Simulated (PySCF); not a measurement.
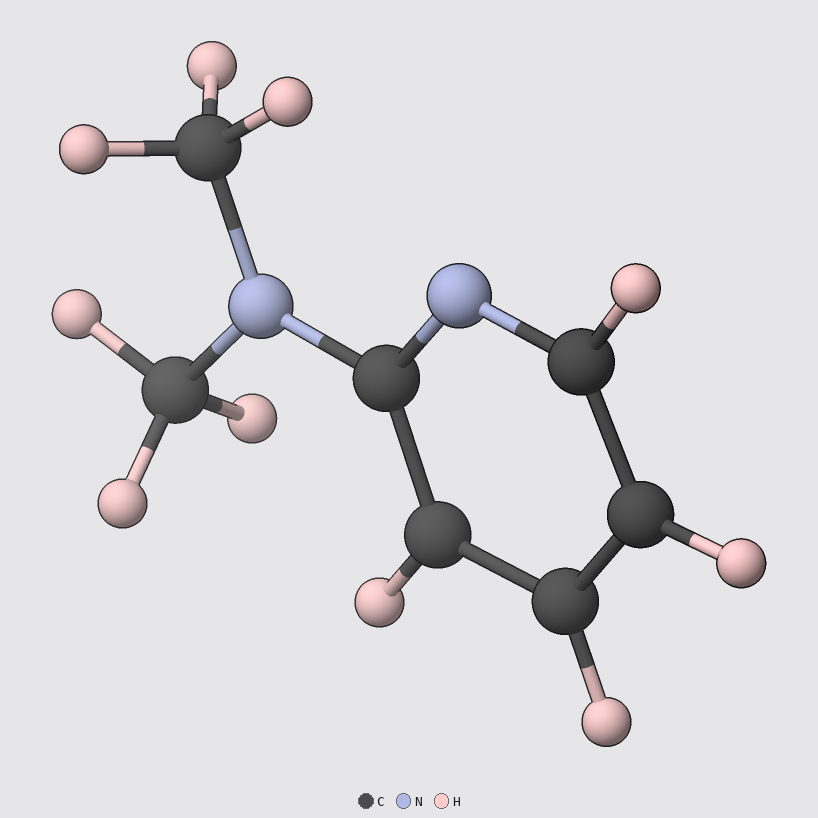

The picture shows a molecular structure as a ball-and-stick model. Every bond is drawn as one stick, whatever its order.

Computed geometry: PBE0-D3(BJ)/def2-SVP optimisation. No frequency run is at hand to confirm it as a minimum.

Description:

Formula C₇H₁₀N₂. Its SMILES string is `CN(C)c1ccccn1`. Independent rings (smallest set): 1 of 6 members, 1 of them aromatic. Coordination: 2 C tetrahedral; 1 N trigonal planar; 5 C trigonal planar; 1 N bent.

More results for the same structure follow; atom numbers are the same in all pictures, views and colours differ.

**Shape**

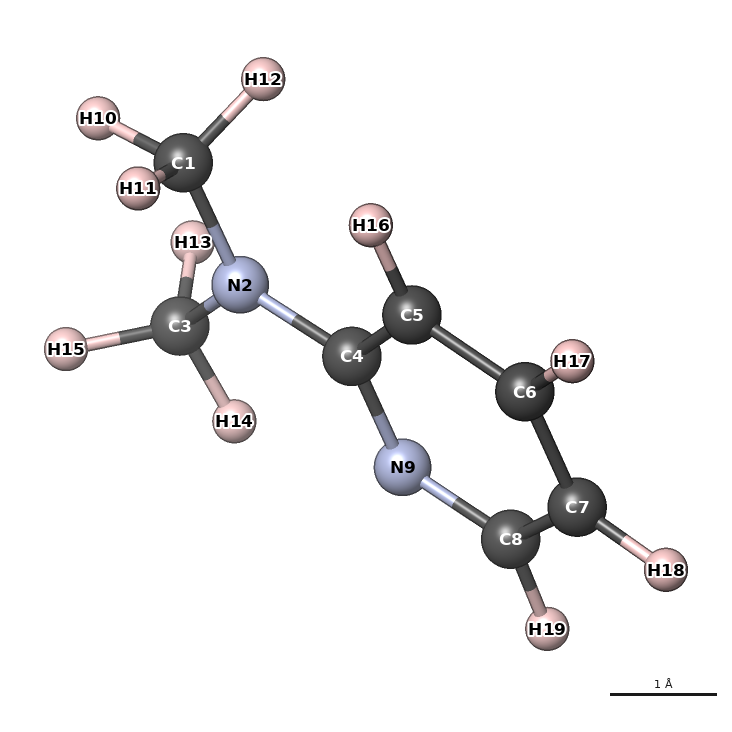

The atoms are numbered. No frequency run is at hand to confirm it as a minimum.

List the bonds and their lengths. Leave out bonds to hydrogen.

```csv
bond,length (Å),order
C1–N2,1.436,single
N2–C3,1.441,single
N2–C4,1.370,single
C4–C5,1.418,aromatic
C4–N9,1.339,aromatic
C5–C6,1.385,aromatic
C6–C7,1.396,aromatic
C7–C8,1.392,aromatic
C8–N9,1.326,aromatic
```

**Dipole moment**

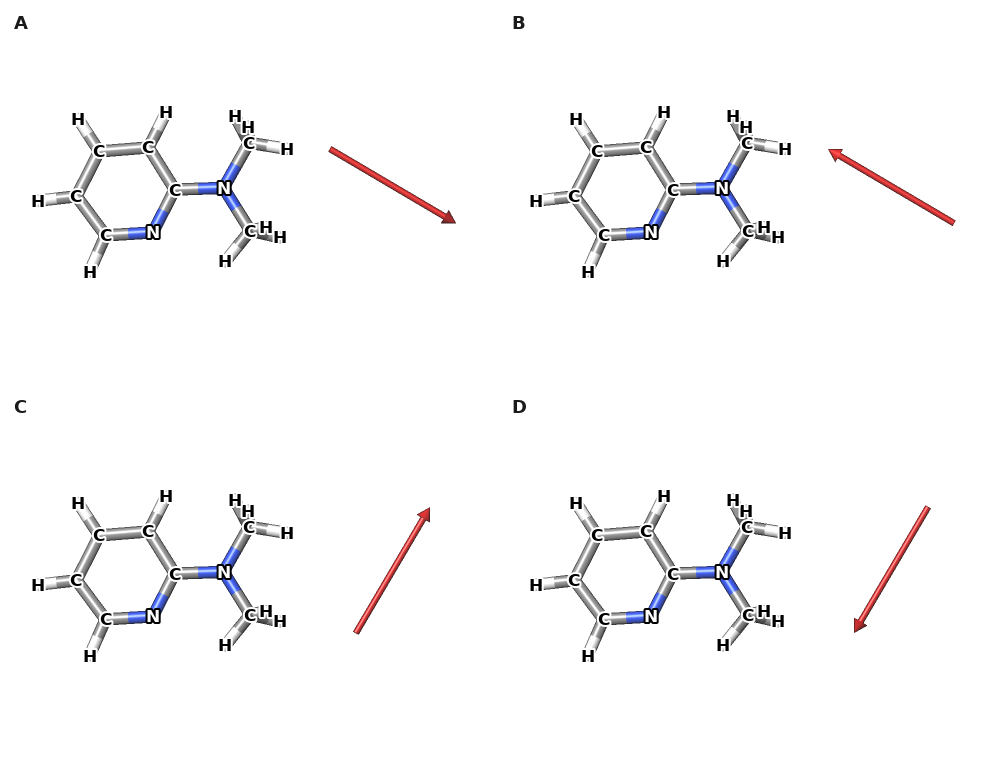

The same molecule four times, each with an arrow. No frequency run is at hand to confirm it as a minimum. Level of theory: CAM-B3LYP/def2-SVPD in chloroform (IEF-PCM) (PySCF 2.14.0).

Question: Which arrow points along the dipole moment, from the negative to the positive end?

Answer: C. The dipole moment is 2.48 D.

**Polarisability**

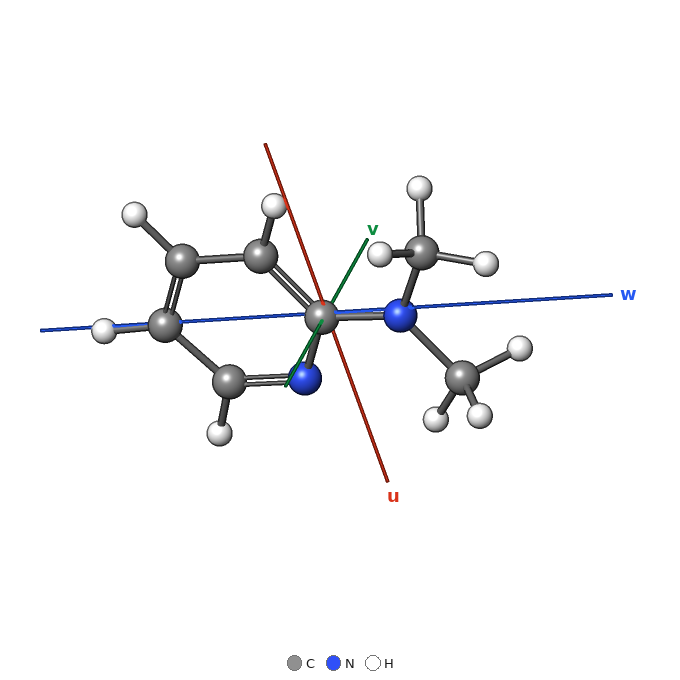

The lines u, v and w are the principal axes of the static dipole polarisability. No frequency run is at hand to confirm it as a minimum. Level of theory: CAM-B3LYP/def2-SVPD in chloroform (IEF-PCM) (PySCF 2.14.0).

Question: Along which axis is the molecule most polarisable, and along which least?

Answer: Most along w, least along v.

Question: Give the three principal values.

Answer: u 131.2, v 79.3, w 173.9 bohr³; mean 128.1, anisotropy 82.1 bohr³.

**Ring current**

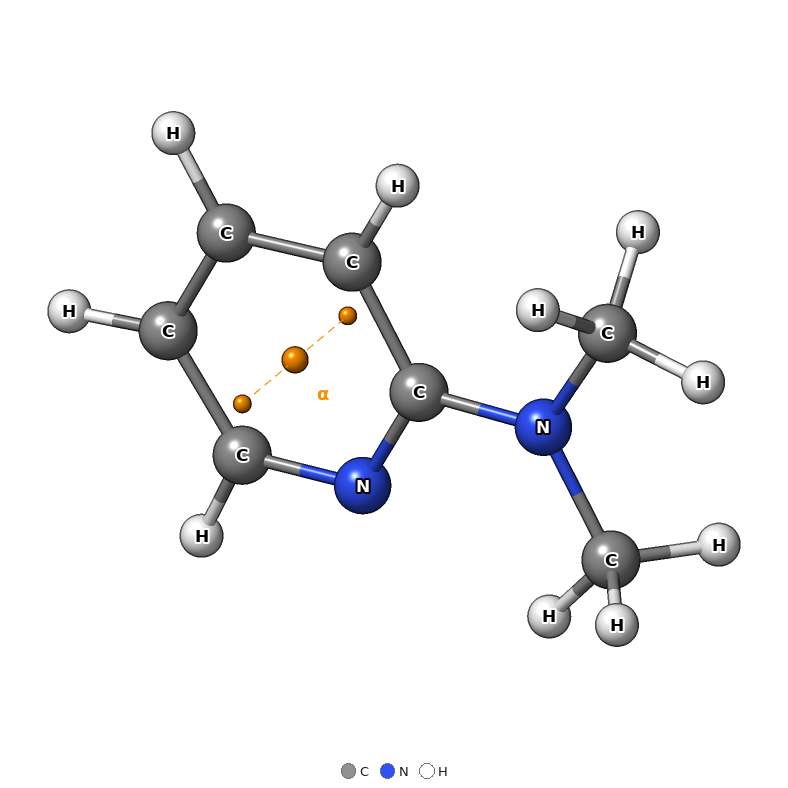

The small points mark where nucleus-independent chemical shifts (NICS) were computed: at the centre of each lettered ring and 1 Å above and below it. No frequency run is at hand to confirm it as a minimum. Level of theory: GIAO PBE0/pcSseg-1 NMR shielding, non-relativistic, IEF-PCM chloroform (PySCF 2.14.0).

Give NICS(0), NICS(1) and the out-of-plane component NICS(1)zz for each ring (means of the two sides).

```
ring  members  NICS(0)  NICS(1)  NICS(1)zz
   α      C5N     −5.9     −9.2      −21.8
```

Values in ppm.

Question: What do the values say about the ring currents?

Answer: Ring α: diatropic, as in an aromatic ring. NICS is one index among several.

Wall-clock times with 19 atoms in the input: PBE0/pcSseg-1 NMR shielding, 40 s; TDDFT CAM-B3LYP/def2-SVPD, 68 s; PBE0-D3(BJ)/def2-SVP geometry optimisation, 2.3 min. They ran on one thread of Intel Xeon at 2.6 GHz. Each time covers all that its run computed. The hosts were shared with other jobs.
